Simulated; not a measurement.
# CH4ClGa: molecular dynamics

The plan is to follow the molecule's vibrations and see whether its bonds hold. The start is relaxed first. Runs: 150 steps of 0.25 fs under a Langevin thermostat at 300 K; 150 steps of 0.5 fs at constant energy, with velocities drawn for 100 K.

Method: RKS PBE-D4/def2-SVP.

## Step 1: The starting structure

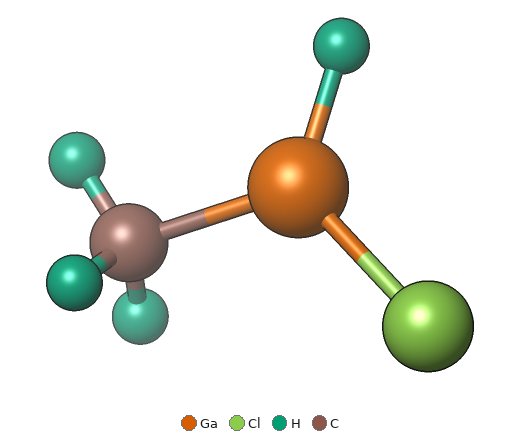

The starting structure, seen from a chosen angle (gallium orange, chlorine green, hydrogen teal, carbon brown).

Structure file:

```xyz
7

Ga    0.0000    0.0000    0.0000
Cl    0.0000    0.0000    2.2400
H     1.3596    0.0000   -0.7850
C    -1.7147    0.0000   -0.9900
H    -2.2748   -0.9305   -0.7608
H    -2.3188    0.8797   -0.6846
H    -1.5130    0.0508   -2.0803
```

## Step 2: Preparing the start

File input.yaml:

```yaml
crystal:
  periodic: [false, false, false]
  atoms:
    - { symbol: Ga, position_ang: [0.0, 0.0, 0.0] }
    - { symbol: Cl, position_ang: [0.0, 0.0, 2.24] }
    - { symbol: H, position_ang: [1.3596, 0.0, -0.785] }
    - { symbol: C, position_ang: [-1.7147, 0.0, -0.99] }
    - { symbol: H, position_ang: [-2.2748, -0.9305, -0.7608] }
    - { symbol: H, position_ang: [-2.3188, 0.8797, -0.6846] }
    - { symbol: H, position_ang: [-1.513, 0.0508, -2.0803] }
basis:
  gaussian: { orbitals: def2-SVP }
hamiltonian:
  xc: pbe
  dispersion: d4
relax:
  f_tol: 0.02
  max_steps: 40
```

Launch:

```
$ dft run input.yaml --threads 1 --pin off --max-ram 2048MiB --backend cpu --events-out ev --progress --plain --runs-dir out
```

Log (excerpt; [...] marks lines left out):

```text
Warning: RAYON_NUM_THREADS=1 ignored (pool sized by the plan → 1); use --threads N
[...]
Functional definition: PBE
[...]
940 factors; their error is unknown
[...]
mean field -65978.06289983 eV, -2424.6490900314 hartree, gradient 1.6e-5 eV, S^2 0.000000; 0 other end points of the search recorded, 0 dependent functions left out
[...]
reference -65978.06293558 eV, -2424.6490913451 hartree; 29, 29 occupied and 55, 55 virtual orbitals, 940 factors
relax step   1: F+E_penalty+E_count = -65978.18600203 eV  Δ(F+E_penalty+E_count) = +0.000e0 eV  max|allowed force component| = 8.657e-1 eV/Å  Δτ_max = 0.0000 Å  (25 SCF iters, accepted)
[...]
relax step   5: F+E_penalty+E_count = -65978.26568986 eV  Δ(F+E_penalty+E_count) = -2.646e-4 eV  max|allowed force component| = 2.430e-2 eV/Å  Δτ_max = 0.0101 Å  (27 SCF iters, accepted)
[...]
relax step   6: F+E_penalty+E_count = -65978.26571821 eV  Δ(F+E_penalty+E_count) = -2.835e-5 eV  max|allowed force component| = 2.433e-3 eV/Å  Δτ_max = 0.0016 Å  (20 SCF iters, accepted)
940 factors; their error is unknown
[...]
mean field -65978.13993772 eV, -2424.6519211217 hartree, gradient 2.4e-5 eV, S^2 0.000000; 1 other end points of the search recorded, 0 dependent functions left out
[...]
reference -65978.13997355 eV, -2424.6519224385 hartree; 29, 29 occupied and 55, 55 virtual orbitals, 940 factors
Total energy: -65978.26575404 eV, -2424.6565447862 hartree
Atom 0 at     0.026743     0.001140    -0.083477 Å, force    -0.001086    -0.001973     0.000991 eV/Å
Atom 1 at    -0.063521     0.001835     2.097695 Å, force     0.000110     0.000468    -0.000499 eV/Å
Atom 2 at     1.493995    -0.004560    -0.651170 Å, force     0.001059     0.000616    -0.000320 eV/Å
Atom 3 at    -1.717724     0.002501    -0.987369 Å, force     0.002433     0.001417    -0.000733 eV/Å
Atom 4 at    -2.269748    -0.919915    -0.714628 Å, force    -0.000991    -0.000060     0.000848 eV/Å
Atom 5 at    -2.315686     0.866312    -0.633405 Å, force    -0.001418    -0.000544     0.000458 eV/Å
Atom 6 at    -1.615760     0.052686    -2.088345 Å, force    -0.000106     0.000075    -0.000745 eV/Å
Dipole moment:    -0.154466    -0.000750    -0.466091 e Å
```

It took 7.5 s on 1 thread of Intel Xeon 6975P-C (Granite Rapids), shared host; peak memory 0.14 GiB.

The steps of the relaxation:

```
step  energy from step 1 (eV)  largest force component (eV/Å)
   1                   0.0000                          0.8657
   2                  -0.0683                          0.2367
   3                  -0.0771                          0.1027
   4                  -0.0794                          0.0586
   5                  -0.0797                          0.0243
   6                  -0.0797                          0.0024
```

Step 1 is the start.

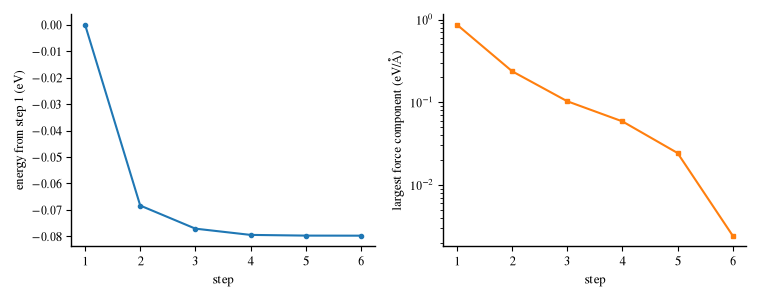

How energy and force went from step to step.

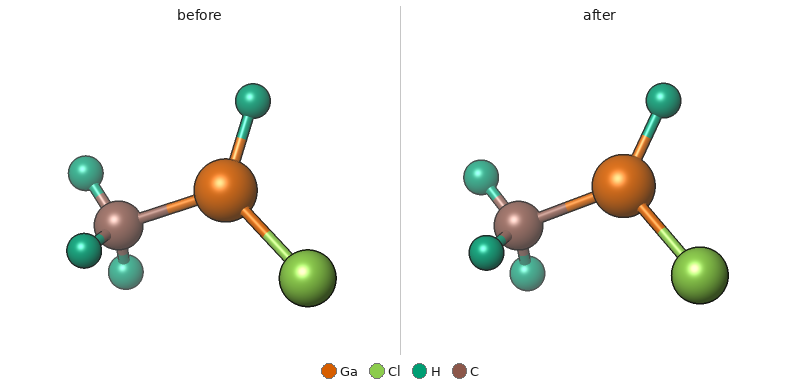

Before and after, at one scale.

After: Bond lengths: Ga1–Cl2 2.183 Å, Ga1–H3 1.573 Å, Ga1–C4 1.965 Å, C4–H5 1.109 Å, C4–H6 1.109 Å, C4–H7 1.107 Å. Angles: Cl2–Ga1–H3 113.5°, Cl2–Ga1–C4 115.0°, H3–Ga1–C4 131.5°, Ga1–C4–H5 109.2°, Ga1–C4–H6 109.4°, Ga1–C4–H7 112.1°, H5–C4–H6 107.5°, H5–C4–H7 109.2°, H6–C4–H7 109.4°.

## Step 3: Run 1

150 steps of 0.25 fs under a Langevin thermostat at 300 K, from the relaxed start.

File input.yaml:

```yaml
crystal:
  periodic: [false, false, false]
  atoms:
    - { symbol: Ga, position_ang: [0.026743, 0.00114, -0.083477] }
    - { symbol: Cl, position_ang: [-0.063521, 0.001835, 2.097695] }
    - { symbol: H, position_ang: [1.493995, -0.00456, -0.65117] }
    - { symbol: C, position_ang: [-1.717724, 0.002501, -0.987369] }
    - { symbol: H, position_ang: [-2.269748, -0.919915, -0.714628] }
    - { symbol: H, position_ang: [-2.315686, 0.866312, -0.633405] }
    - { symbol: H, position_ang: [-1.61576, 0.052686, -2.088345] }
basis:
  gaussian: { orbitals: def2-SVP }
hamiltonian:
  xc: pbe
  dispersion: d4
md:
  timestep: 0.25
  n_steps: 150
  ensemble: nvt_langevin
  temperature: 300.0
  initial_velocities: maxwell_boltzmann
  seed: 912222
  friction: 0.05
```

Launch:

```
$ dft run input.yaml --threads 1 --pin off --max-ram 2048MiB --backend cpu --events-out ev --progress --plain --runs-dir out
```

Log (excerpt; [...] marks lines left out):

```text
Warning: RAYON_NUM_THREADS=1 ignored (pool sized by the plan → 1); use --threads N
[...]
Functional definition: PBE
[...]
940 factors; their error is unknown
[...]
mean field -65978.13993763 eV, -2424.6519211185 hartree, gradient 1.8e-5 eV, S^2 0.000000; 0 other end points of the search recorded, 0 dependent functions left out
[...]
reference -65978.13997347 eV, -2424.6519224355 hartree; 29, 29 occupied and 55, 55 virtual orbitals, 940 factors
md step     0: t =     0.00 fs  T =   257.1 K  F+E_penalty+E_count = -65978.26571812 eV  E_kin = 0.232668 eV  (26 SCF iters)
[...]
md step    18: t =     4.50 fs  T =   233.0 K  F+E_penalty+E_count = -65978.23210531 eV  E_kin = 0.210825 eV  (28 SCF iters)
[...]
md step    36: t =     9.00 fs  T =   243.1 K  F+E_penalty+E_count = -65978.19043867 eV  E_kin = 0.219977 eV  (21 SCF iters)
[...]
md step    54: t =    13.50 fs  T =   158.0 K  F+E_penalty+E_count = -65978.19188413 eV  E_kin = 0.142924 eV  (21 SCF iters)
[...]
md step    72: t =    18.00 fs  T =   178.8 K  F+E_penalty+E_count = -65978.15089110 eV  E_kin = 0.161773 eV  (28 SCF iters)
md step    73: t =    18.25 fs  T =   181.9 K  F+E_penalty+E_count = -65978.14114240 eV  E_kin = 0.164552 eV  (28 SCF iters)
md step    74: t =    18.50 fs  T =   170.9 K  F+E_penalty+E_count = -65978.13109041 eV  E_kin = 0.154625 eV  (28 SCF iters)
```

## Step 4: The output, continued: dynamics from the start

Output, continued (excerpt; [...] marks lines left out):

```text
md step    75: t =    18.75 fs  T =   174.3 K  F+E_penalty+E_count = -65978.12190934 eV  E_kin = 0.157734 eV  (22 SCF iters)
[...]
md step    94: t =    23.50 fs  T =   125.9 K  F+E_penalty+E_count = -65978.16703930 eV  E_kin = 0.113935 eV  (28 SCF iters)
[...]
md step   113: t =    28.25 fs  T =   232.1 K  F+E_penalty+E_count = -65978.20358365 eV  E_kin = 0.210047 eV  (28 SCF iters)
[...]
md step   132: t =    33.00 fs  T =   284.1 K  F+E_penalty+E_count = -65978.18081323 eV  E_kin = 0.257031 eV  (28 SCF iters)
[...]
md step   149: t =    37.25 fs  T =   230.5 K  F+E_penalty+E_count = -65978.14693685 eV  E_kin = 0.208549 eV  (28 SCF iters)
[...]
md step   150: t =    37.50 fs  T =   248.6 K  F+E_penalty+E_count = -65978.14425498 eV  E_kin = 0.224960 eV  (27 SCF iters)
Total energy: -65978.14429062 eV, -2424.6520810880 hartree
Atom 0 at     0.061487     0.045792    -0.086217 Å, force     0.092408     0.082265     0.283728 eV/Å
Atom 1 at    -0.136895    -0.048582     2.119311 Å, force     0.094377     0.018734    -0.439805 eV/Å
Atom 2 at     1.515054     0.314241    -0.619852 Å, force     0.029316    -0.020676     0.061678 eV/Å
Atom 3 at    -1.663182    -0.201543    -0.961899 Å, force    -1.102708    -1.122377     1.956418 eV/Å
Atom 4 at    -2.106472    -1.166065    -0.454744 Å, force     0.570259     1.336867    -0.933211 eV/Å
Atom 5 at    -2.331801     0.621653    -0.611971 Å, force     0.125429    -0.101808    -0.011619 eV/Å
Atom 6 at    -1.743958    -0.253065    -2.036738 Å, force     0.190920    -0.193005    -0.917189 eV/Å
Dipole moment:    -0.130824    -0.006133    -0.484320 e Å
```

Wall time 2.5 min (1 thread of Intel Xeon 6975P-C (Granite Rapids), shared host); peak memory 0.14 GiB.

## Step 5: What the atoms did

One step in 6; energies are changes from step 0:

```csv
time (fs),T (K),potential energy change (meV/atom)
0.0,257,0.0
1.5,240,4.3
3.0,157,8.9
4.5,233,4.8
6.0,194,5.6
7.5,260,9.7
9.0,243,10.8
10.5,260,7.6
12.0,247,8.8
13.5,158,10.5
15.0,151,11.6
16.5,214,11.2
18.0,179,16.4
19.5,145,22.8
21.0,194,19.4
22.5,206,14.5
24.0,100,15.2
25.5,168,17.9
27.0,223,12.2
28.5,223,9.6
30.0,145,19.5
31.5,205,19.2
33.0,284,12.1
34.5,243,11.6
36.0,186,15.2
37.5,249,17.4
```

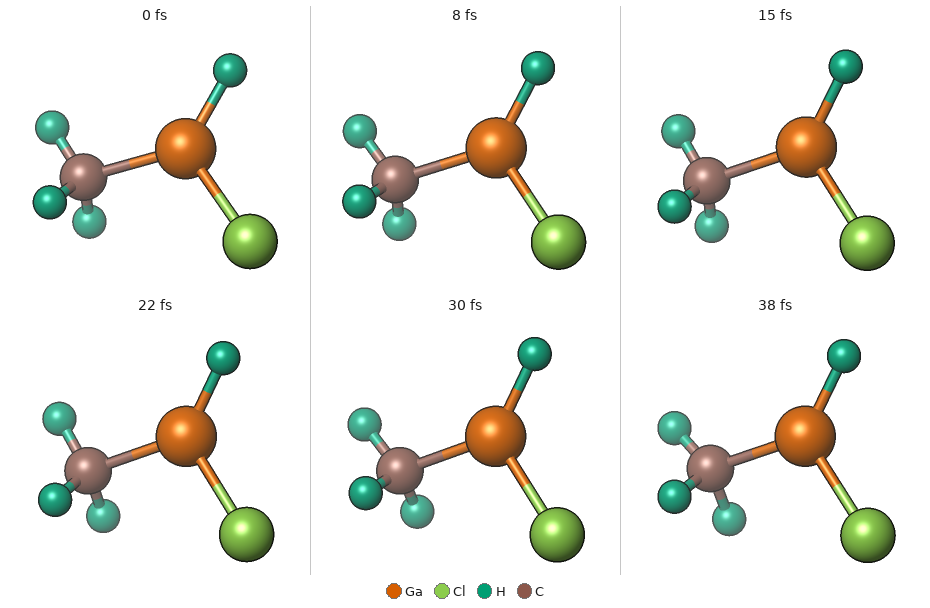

Six frames of the run, seen from a chosen angle. Sticks join atoms within a bonding distance in each frame.

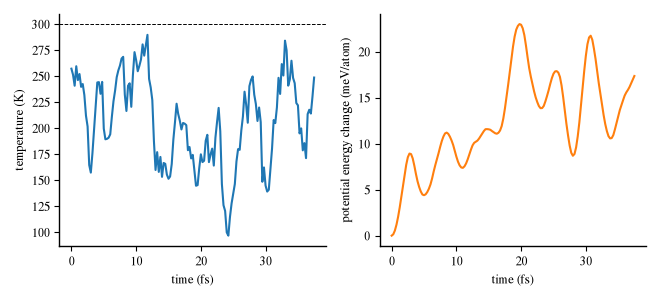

Traces against time; each panel has its own scale. The dashed line is the set temperature.

(Part 1 of 2 ends here.)
